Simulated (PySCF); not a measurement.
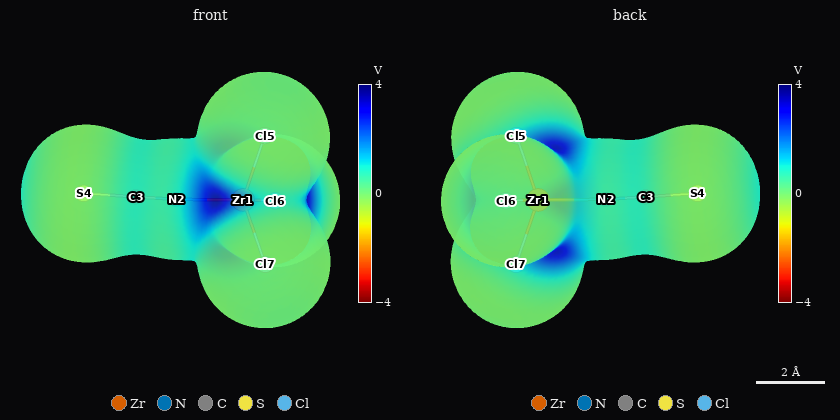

The picture shows: CCl$_{3}$NSZr (Zr(NCS)Cl3). The molecular electrostatic potential painted on the density surface at 0.002 e/bohr³, seen from the front and from behind; red is negative and blue positive.

Geometry: PBE0-D3(BJ)/def2-SVP; core potentials replace the inner electrons of Zr.

Level of theory: CAM-B3LYP/def2-SVPD, SCF density, gas phase, scalar-relativistic core potentials on the heavy atoms (PySCF 2.14.0).

```xyz
7

Zr    0.1607   -0.0900   -1.1047
N    -0.1390   -0.0084    0.8866
C    -0.2736    0.0910    2.0840
S    -0.4424    0.2205    3.6340
Cl    2.4551   -0.0826   -1.5153
Cl   -0.8345    1.7726   -2.0740
Cl   -0.8344   -2.0051   -1.9792
```

### Describe the electrostatic potential map.

The most negative region (about −0.1 V) lies over S4, Cl5, Cl6 and Cl7, the most positive (about +3.3 V) over Zr1.

### What dipole moment does the calculation give?

Its dipole moment is 0.47 D.

The TDDFT CAM-B3LYP/def2-SVPD run behind this (7 atoms in its input) took 1.9 min of wall time on one thread of AMD EPYC 7B13, with a peak memory of 1 GiB. The host was shared with other jobs, which can slow a run.
